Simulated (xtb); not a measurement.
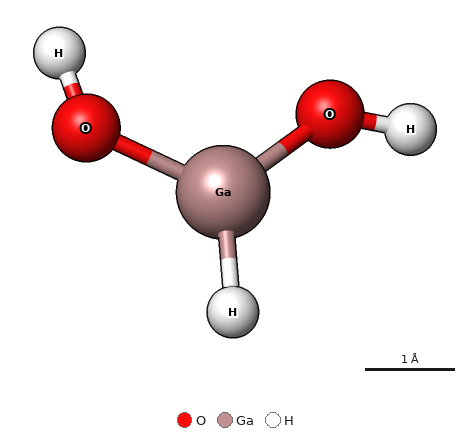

The structure as given in the input (ball-and-stick view, seen at an oblique angle). Sticks mark near contacts. Bond lengths as drawn: Ga–H 1.51 Å, Ga–O 1.72 to 1.73 Å and H–O 0.95 to 0.96 Å.

# Property calculation, with input and output: GaH3O2

System: GaH3O2.
Method: GFN2-xTB (xtb 6.7.1 later snapshot).

The geometry comes from this level: GFN2-xTB.

**Input (input.xyz)**
```
6
start
O     -1.25404000    -0.56329000    -0.42955000
Ga     0.15452000     0.40959000    -0.18895000
O      1.30553000    -0.13969000     0.96207000
H     -2.01977000    -0.48717000    -0.99109000
H      0.53099000     1.70334000    -0.86187000
H      1.28277000    -0.92279000     1.50939000
```

**File .CHRG**
```
0
```

**File .UHF**
```
0
```

**File xtb.inp**
```
$cube
   step=0.5
$write
   density=true
$end
```

Machine: 1 thread of Arm Neoverse V1, 24 GiB of memory available, shared host.

Launch command:
```bash
xtb input.xyz --input xtb.inp --gfn 2 | tee run.log
```

**The program's output**
```
* xtb version 6.7.1
   ID    Z sym.   atoms
    1    8 O      1, 3
    2   31 Ga     2
    3    1 H      4-6

           -------------------------------------------------
          |                Calculation Setup                |
           -------------------------------------------------

          program call               : xtb input.xyz --input xtb.inp --gfn 2
          coordinate file            : input.xyz
          omp threads                :                     1

           -------------------------------------------------
          |                 G F N 2 - x T B                 |
           -------------------------------------------------

      * Hamiltonian:
        H0-scaling (s, p, d)           1.850000    2.230000    2.230000
        zeta-weighting                 0.500000
      * Dispersion:
        s8                             2.700000
        a1                             0.520000
        a2                             5.000000
        s9                             5.000000
      * Repulsion:
        kExp                           1.500000    1.000000
        rExp                           1.000000
      * Coulomb:
        alpha                          2.000000
        third order                    shell-resolved
        anisotropic                    true
        a3                             3.000000
        a5                             4.000000
        cn-shift                       1.200000
        cn-exp                         4.000000
        max-rad                        5.000000

          ...................................................
          :                      SETUP                      :
          :.................................................:
          :  # basis functions                  21          :
          :  # atomic orbitals                  20          :
          :  # shells                           10          :
          :  # electrons                        18          :
          :  max. iterations                   250          :
          :  Hamiltonian                  GFN2-xTB          :
          :  restarted?                      false          :
          :  GBSA solvation                  false          :
          :  PC potential                    false          :
          :  electronic temp.          300.0000000     K    :
          :  accuracy                    1.0000000          :
          :  -> integral cutoff          0.2500000E+02      :
          :  -> integral neglect         0.1000000E-07      :
          :  -> SCF convergence          0.1000000E-05 Eh   :
          :  -> wf. convergence          0.1000000E-03 e    :
          :  Broyden damping             0.4000000          :
          :  net charge                          0          :
          :  unpaired electrons                  0          :
          ...................................................

 iter      E             dE          RMSdq      gap      omega  full diag
   1    -10.9658677 -0.109659E+02  0.137E+01    5.79       0.0  T
   2    -10.9771882 -0.113204E-01  0.763E+00    5.49       1.0  T
   3    -10.9776960 -0.507828E-03  0.125E+00    5.47       1.0  T
   4    -10.9777896 -0.935822E-04  0.201E-01    5.49       1.0  T
   5    -10.9777993 -0.968894E-05  0.664E-02    5.49       1.0  T
   6    -10.9778004 -0.115316E-05  0.193E-02    5.50       2.1  T
   7    -10.9778006 -0.149771E-06  0.835E-03    5.49       4.9  T
   8    -10.9778007 -0.721017E-07  0.295E-03    5.49      13.8  T
   9    -10.9778007 -0.380644E-08  0.161E-03    5.50      25.4  T
  10    -10.9778007 -0.182130E-08  0.118E-04    5.49     347.1  T
  11    -10.9778007 -0.106724E-10  0.219E-05    5.49    1861.1  T

   *** convergence criteria satisfied after 11 iterations ***

         #    Occupation            Energy/Eh            Energy/eV
      -------------------------------------------------------------
         1        2.0000           -0.6865434             -18.6818
       ...           ...                  ...                  ...
         3        2.0000           -0.6068632             -16.5136
         4        2.0000           -0.5588635             -15.2074
         5        2.0000           -0.5095707             -13.8661
         6        2.0000           -0.4746990             -12.9172
         7        2.0000           -0.4707931             -12.8109
         8        2.0000           -0.4667850             -12.7019
         9        2.0000           -0.4496525             -12.2357 (HOMO)
        10                         -0.2477171              -6.7407 (LUMO)
        11                         -0.1317014              -3.5838
        12                         -0.0205493              -0.5592
        13                          0.0222012               0.6041
        14                          0.0697490               1.8980
       ...                                ...                  ...
        20                          1.1733391              31.9282
      -------------------------------------------------------------
                  HL-Gap            0.2019354 Eh            5.4949 eV
             Fermi-level           -0.3486848 Eh           -9.4882 eV

 SCC (total)                   0 d,  0 h,  0 min,  0.003 sec
 SCC setup                      ...        0 min,  0.000 sec (  2.110%)
 Dispersion                     ...        0 min,  0.000 sec (  0.938%)
 classical contributions        ...        0 min,  0.000 sec (  0.222%)
 integral evaluation            ...        0 min,  0.000 sec ( 12.782%)
 iterations                     ...        0 min,  0.002 sec ( 61.012%)
 molecular gradient             ...        0 min,  0.000 sec ( 19.242%)
 printout                       ...        0 min,  0.000 sec (  3.208%)

         :::::::::::::::::::::::::::::::::::::::::::::::::::::
         ::                     SUMMARY                     ::
         :::::::::::::::::::::::::::::::::::::::::::::::::::::
         :: total energy             -10.924610224116 Eh    ::
         :: gradient norm              0.000629987957 Eh/a0 ::
         :: HOMO-LUMO gap              5.494943078911 eV    ::
         ::.................................................::
         :: SCC energy               -10.977800185470 Eh    ::
         :: -> isotropic ES            0.071182971963 Eh    ::
         :: -> anisotropic ES         -0.000073172520 Eh    ::
         :: -> anisotropic XC         -0.000247053624 Eh    ::
         :: -> dispersion             -0.001831672504 Eh    ::
         :: repulsion energy           0.053189961355 Eh    ::
         :: add. restraining           0.000000000000 Eh    ::
         :: total charge               0.000000000000 e     ::
         :::::::::::::::::::::::::::::::::::::::::::::::::::::

           -------------------------------------------------
          |                Property Printout                |
           -------------------------------------------------

    * Orbital Energies and Occupations

         #    Occupation            Energy/Eh            Energy/eV
      -------------------------------------------------------------
         1        2.0000           -0.6865434             -18.6818
         2        2.0000           -0.6770873             -18.4245
         3        2.0000           -0.6068632             -16.5136
         4        2.0000           -0.5588635             -15.2074
         5        2.0000           -0.5095707             -13.8661
         6        2.0000           -0.4746990             -12.9172
         7        2.0000           -0.4707931             -12.8109
         8        2.0000           -0.4667850             -12.7019
         9        2.0000           -0.4496525             -12.2357 (HOMO)
        10                         -0.2477171              -6.7407 (LUMO)
        11                         -0.1317014              -3.5838
        12                         -0.0205493              -0.5592
        13                          0.0222012               0.6041
        14                          0.0697490               1.8980
        15                          0.0876098               2.3840
        16                          0.1350029               3.6736
        17                          0.1510034               4.1090
        18                          0.4696692              12.7804
        19                          0.9577695              26.0622
        20                          1.1733391              31.9282
      -------------------------------------------------------------
                  HL-Gap            0.2019354 Eh            5.4949 eV
             Fermi-level           -0.3486848 Eh           -9.4882 eV

     #   Z          covCN         q      C6AA      α(0)
     1   8          1.564    -0.441    21.714     6.287
     2  31          2.433     0.177   214.242    32.824
     3   8          1.564    -0.445    21.795     6.299
     4   1          0.807     0.324     0.654     1.270
     5   1          0.914     0.051     2.304     2.374
     6   1          0.808     0.333     0.628     1.245

 Mol. C6AA /au·bohr⁶  :        701.578417
 Mol. C8AA /au·bohr⁸  :      41793.470898
 Mol. α(0) /au        :         50.299500

Wiberg/Mayer (AO) data.
largest (>0.10) Wiberg bond orders for each atom

 ---------------------------------------------------------------------------
     #   Z sym  total        # sym  WBO       # sym  WBO       # sym  WBO
 ---------------------------------------------------------------------------
     1   8      2.297 --     2      1.287     4      0.856     5      0.109
     2  31      3.410 --     1      1.287     3      1.281     5      0.775
     3   8      2.283 --     2      1.281     6      0.842     5      0.105
     4   1      0.895 --     1      0.856
     5   1      0.997 --     2      0.775     1      0.109     3      0.105
     6   1      0.889 --     3      0.842
 ---------------------------------------------------------------------------

Topologies differ in total number of bonds
Writing topology from bond orders to xtbtopo.mol

molecular dipole:
                 x           y           z       tot (Debye)
 q only:       -0.377       0.010      -0.253
   full:       -0.516       0.090      -0.400       1.675
molecular quadrupole (traceless):
                xx          xy          yy          xz          yz          zz
 q only:       -0.262      -1.332      -0.506       2.511      -2.379       0.768
  q+dip:       -0.732      -1.495      -0.139       2.746      -3.208       0.872
   full:       -1.163      -2.987      -0.770       1.606      -1.688       1.933

 cube_pthr     :   0.050
 cube_step     :   0.500
 cube_boundoffset     :   3.000
 non-zero P (%):  47.619   nmat:     110
 Grid Boundaries (x y z) :
   5.4670941474757235        6.2188460971109816        5.8523337152408468
  -6.8168121347246267       -4.7438203705384963       -4.8728886648500724
 Total # of points       12100
 writing density.cub
 N    (numint) : 13.535
cpu  time for cube

           -------------------------------------------------
          | TOTAL ENERGY              -10.924610224116 Eh   |
          | GRADIENT NORM               0.000629987957 Eh/α |
          | HOMO-LUMO GAP               5.494943078911 eV   |
           -------------------------------------------------

------------------------------------------------------------------------
------------------------------------------------------------------------
 total:
 *  cpu-time:     0 d,  0 h,  0 min,  0.100 sec
 * ratio c/w:     1.000 speedup
 SCF:
 *  cpu-time:     0 d,  0 h,  0 min,  0.003 sec
 * ratio c/w:     1.000 speedup
```

**Standard error**
```
normal termination of xtb
```

**Results in brief**

- outcome: converged
- electrons treated: 18
- total energy: −10.924610 hartree
- dispersion energy: −0.001832 hartree
- basis functions: 21
- HOMO: −12.24 eV
- LUMO: −6.74 eV
- dipole moment: 1.68 D
- peak memory: 0.077 GiB
